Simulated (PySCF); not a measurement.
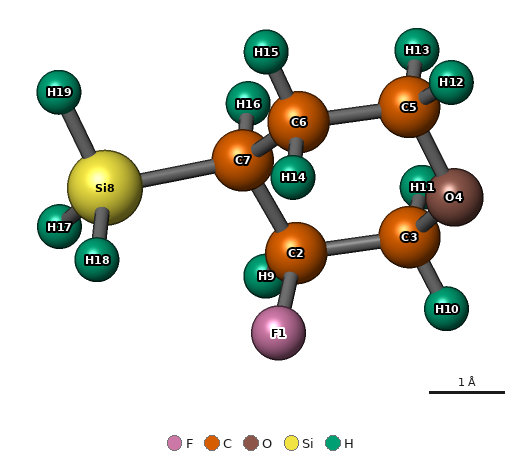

The input geometry (ball-and-stick view, seen at a tilt; atoms are numbered from 1 in the order of the input).

## NMR shielding calculation of C₅H₁₁FOSi

System: C₅H₁₁FOSi, SMILES F[C@@H]1COCC[C@@H]1[SiH3].
Method: GIAO PBE0/pcSseg-1 NMR shielding, non-relativistic, gas phase (PySCF 2.14.0).

The geometry comes from this level: GFN2-xTB. Figures and captions count atoms from 1; the log counts them from 0 in places.

### Input file
```
{"job": {"xc": "PBE0", "basis": "pcSseg-1", "kind": "nmr", "pop": false}, "charge": 0, "multiplicity": 1}
F      0.879862    -1.704542     0.736947
C      0.996094    -0.704941    -0.214606
C      1.905251     0.404436     0.326049
O      1.317938     1.169727     1.343880
C      0.087763     1.733506     0.946677
C     -0.924596     0.650035     0.580172
C     -0.390364    -0.188997    -0.580946
Si    -1.568324    -1.626684    -1.032916
H      1.481915    -1.179586    -1.077830
H      2.805264    -0.033840     0.762824
H      2.189648     1.047807    -0.523776
H     -0.253361     2.321879     1.800808
H      0.245137     2.406300     0.087085
H     -1.076329     0.009322     1.450913
H     -1.877806     1.108591     0.314297
H     -0.258645     0.465896    -1.449885
H     -0.948623    -2.385855    -2.120635
H     -1.802252    -2.467275     0.134629
H     -2.818375    -1.016528    -1.491148
```

The first line tells a small driver script what to run in PySCF; the rest is the geometry in Å.

Command:
```bash
OMP_NUM_THREADS=1 python <driver script> task.json out
```

### Output
```
coarse grid: 16048 points
cycle   1  E = -660.9543277769  dE =  9.218e-01  |g| = 6.974e-01  |ddm| = 3.799e+00
cycle   2  E = -660.8617996088  dE =  9.253e-02  |g| = 1.027e+00  |ddm| = 1.523e+00
cycle   3  E = -661.0423138284  dE = -1.805e-01  |g| = 8.079e-02  |ddm| = 1.008e+00
cycle   4  E = -661.0432406154  dE = -9.268e-04  |g| = 3.988e-02  |ddm| = 8.328e-02
cycle   5  E = -661.0435954632  dE = -3.548e-04  |g| = 8.295e-03  |ddm| = 4.020e-02
cycle   6  E = -661.0436098907  dE = -1.443e-05  |g| = 1.096e-03  |ddm| = 8.489e-03
cycle   7  E = -661.0436101357  dE = -2.450e-07  |g| = 4.070e-04  |ddm| = 1.348e-03
final grid: 149872 points
cycle   8  E = -661.1094762872  dE = -4.876e-05  |g| = 1.200e-02  |ddm| = 3.562e-02
cycle   9  E = -661.1094442156  dE =  3.207e-05  |g| = 1.796e-02  |ddm| = 2.113e-02
cycle  10  E = -661.1095046355  dE = -6.042e-05  |g| = 1.144e-03  |ddm| = 1.285e-02
cycle  11  E = -661.1095048991  dE = -2.636e-07  |g| = 3.288e-04  |ddm| = 1.536e-03
cycle  12  E = -661.1095049212  dE = -2.212e-08  |g| = 6.420e-05  |ddm| = 3.797e-04
cycle  13  E = -661.1095049220  dE = -7.856e-10  |g| = 2.336e-05  |ddm| = 8.086e-05
```

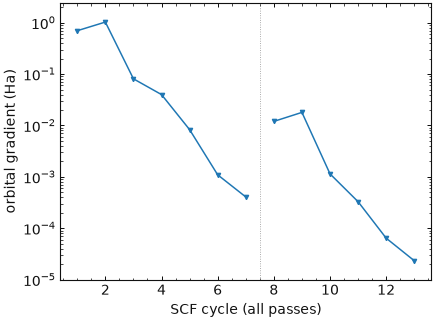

Convergence of the self-consistent field: orbital gradient against the SCF cycle. The dotted line marks the change from a coarse to the final integration grid. The first 7 cycles use a coarse grid, the final grid takes over at cycle 8, and the field converges after 13 cycles in all.

```
converged SCF energy = -661.1095049220

GIAO shielding tensors (ppm)
atom      isotropic    diamagn.    paramagn.     s11        s22        s33       span
  0 F      389.374     476.649     -87.274    331.985    413.404    422.735     90.750
  1 C       96.194     245.913    -149.720     61.889     80.617    146.076     84.187
  2 C      111.966     243.499    -131.532     91.940    105.355    138.605     46.665
  3 O      301.573     393.928     -92.355    250.390    315.431    338.898     88.509
  4 C      114.432     244.312    -129.880     92.084    104.969    146.243     54.159
  5 C      159.800     249.390     -89.590    145.604    162.830    170.966     25.362
  6 C      159.489     252.392     -92.903    148.544    154.843    175.079     26.535
  7 Si     415.913     880.046    -464.133    389.395    395.619    462.726     73.331
  8 H       27.299      31.697      -4.399     24.600     26.430     30.866      6.266
  9 H       27.224      27.876      -0.652     23.016     26.214     32.443      9.427
 10 H       28.165      29.372      -1.206     23.727     27.558     33.211      9.484
 11 H       27.488      28.262      -0.774     22.899     26.649     32.916     10.016
 12 H       28.287      29.693      -1.406     23.401     28.100     33.360      9.958
 13 H       29.614      31.707      -2.094     26.160     28.658     34.023      7.862
 14 H       30.544      31.628      -1.083     25.557     29.400     36.676     11.119
 15 H       30.690      33.337      -2.648     27.120     29.426     35.523      8.403
 16 H       27.866      29.037      -1.171     24.544     25.552     33.503      8.959
 17 H       27.766      29.077      -1.311     24.080     26.791     32.426      8.346
 18 H       28.070      29.121      -1.052     24.659     26.148     33.402      8.743
```

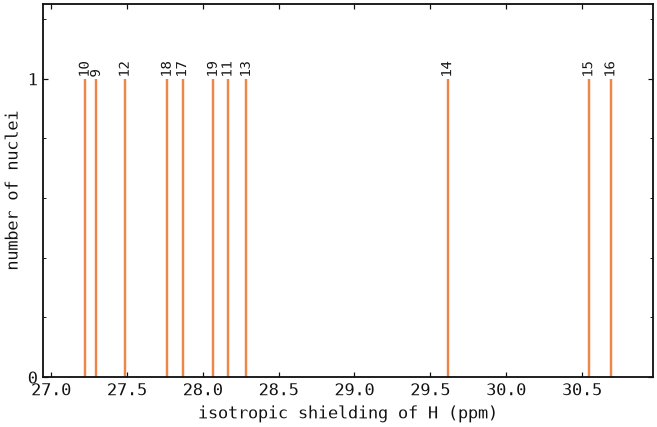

Isotropic shieldings of the hydrogen nuclei in this fixed geometry, labelled by atom number; shielding grows to the right, so chemical shift grows to the left. The least shielded is H10 (27.2 ppm), the most shielded H16 (30.7 ppm).

### Results in brief

```tsv
quantity	value
outcome	converged
total energy	−661.109505 hartree
HOMO	−7.30 eV
LUMO	0.72 eV
dipole moment	2.35 D
isotropic shielding, F	389.4 ppm
isotropic shielding, C	96.2 to 159.8 ppm
isotropic shielding, O	301.6 ppm
isotropic shielding, Si	415.9 ppm
isotropic shielding, H	27.2 to 30.7 ppm
hardware	1 CPU thread, shared host
wall time	30 s
peak memory	0.93 GiB
```

Hardware: one thread of Arm Neoverse V1. The machine was shared with other jobs.
